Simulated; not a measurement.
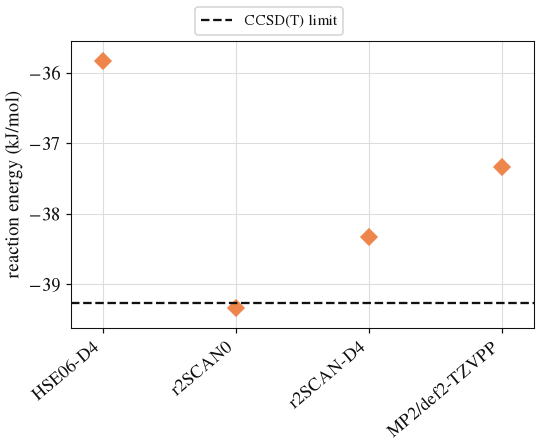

Electronic reaction energy of CH₄BInO ([InH2][CH]1BO1) + NH₃ (N) → InNH₄ ([NH2][InH2]) + CH₃BO (B1CO1) (SMILES in brackets) at several levels (functionals in def2-TZVPP unless a basis is named), isolated molecules at PBE0-D4 triple-zeta geometries, minima by their frequencies, no zero-point or thermal terms. The line is frozen-core CCSD(T) at the basis limit (MP2 extrapolated from triple and quadruple zeta, plus CCSD(T) less MP2 in a smaller set). No dispersion term is added to r2SCAN0. The distance of MP2/def2-TZVPP to the limit includes basis error. Core potentials past Kr.

**What do zero-point energy and temperature add?**

Zero-point change 2.6 kJ/mol; at 298.15 K and 1 bar the CCSD(T) limit plus thermal terms gives an enthalpy of reaction of −39.1 and a free energy of −41.4 kJ/mol (harmonic PBE0-D4 modes, ideal gas).

**What range do the values span, the line included?**

From −39.3 kJ/mol (r2SCAN0) to −35.8 kJ/mol (HSE06-D4).

Caveats: outer-core shells are correlated without core-valence functions, which makes the correlated values less sure; spin-orbit coupling is left out, and with In it can shift these values.
